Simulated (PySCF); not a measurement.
**C3H6FNSi: density, localisation and related maps**

```yaml
atoms:
  - { symbol: C, position_ang: [2.4665, 0.2801, 0.4729] }
  - { symbol: C, position_ang: [1.1785, 0.5625, 0.3580] }
  - { symbol: Si, position_ang: [-0.0891, -0.6437, -0.3267] }
  - { symbol: F, position_ang: [0.2129, -2.1291, 0.2211] }
  - { symbol: N, position_ang: [-1.5642, -0.2478, 0.4598] }
  - { symbol: C, position_ang: [-2.6655, 0.2310, 0.1308] }
  - { symbol: H, position_ang: [2.8621, -0.6776, 0.1757] }
  - { symbol: H, position_ang: [3.1829, 0.9807, 0.8752] }
  - { symbol: H, position_ang: [0.8329, 1.5388, 0.6738] }
  - { symbol: H, position_ang: [-0.0445, -0.7994, -1.7767] }
  - { symbol: H, position_ang: [-2.9528, 0.4960, -0.8912] }
  - { symbol: H, position_ang: [-3.4186, 0.4079, 0.8953] }
```

Geometry: GFN2-xTB.

The calculation used PySCF 2.14.0, PBE0/pcSseg-1, SCF density, gas phase, non-relativistic.

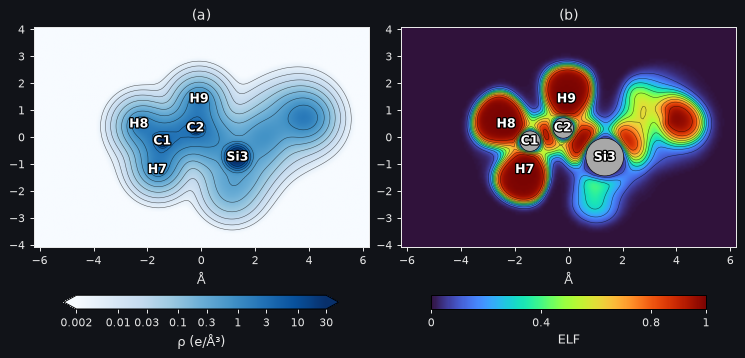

Figure 1. (a) total electron density; (b) ELF on the plane of atoms C2, C1 and H8. Grey discs cover the atomic cores in the ELF map.

Question: Interpret the plot.

Answer:
- The plane passes through C, Si and H nuclei.
- C–C (1.32 Å): the density is about 2.3 e/Å³ at the midpoint; the ELF peaks at about 0.95 between the atoms: a short, multiple covalent bond.
- C–Si (1.88 Å): ρ at the midpoint is about 0.97 e/Å³; the ELF peaks at about 1 between the atoms, as expected for a shared electron pair.
- C–H (1.08 Å): ρ is about 2.1 e/Å³ halfway; the ELF climbs to about 1 towards the hydrogen, as it does in any bond to H; an ordinary covalent bond to hydrogen.

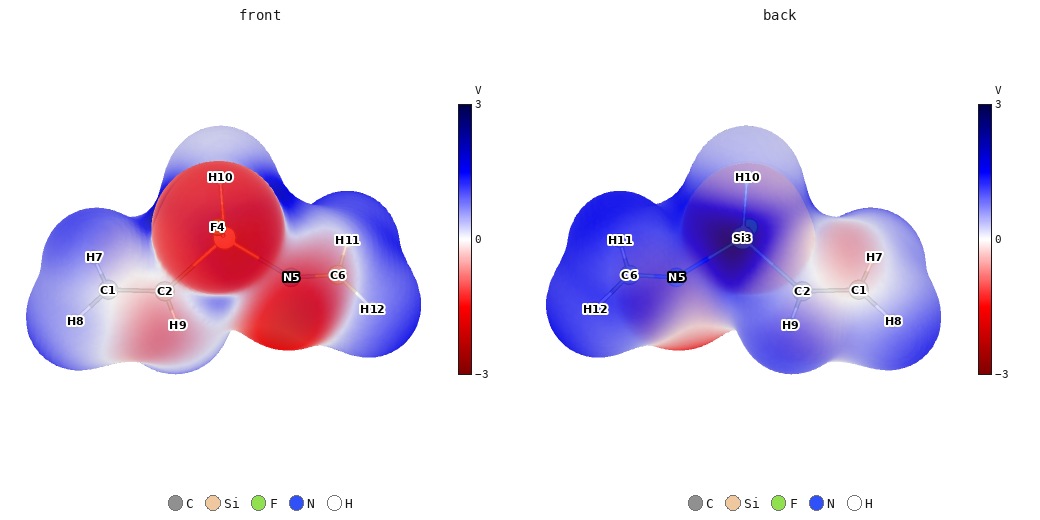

Figure 2. The molecular electrostatic potential painted on the density surface at 0.004 e/bohr³, seen from the front and from behind; red is negative and blue positive.

Question: Where is the surface potential most negative and most positive?

Answer: The most negative region (about −1.8 V) lies over N5, the most positive (about +2.3 V) over Si3. N5 is a likely acceptor of a hydrogen bond.

Question: How polar is the molecule by this calculation?

Answer: Its dipole moment is 2.83 D.

Run time: the PBE0/pcSseg-1 NMR shielding run behind this (12 atoms in its input) took 31 s of wall time on one thread of Arm Neoverse N1, with a peak memory of 0.67 GiB. The host was shared with other jobs.
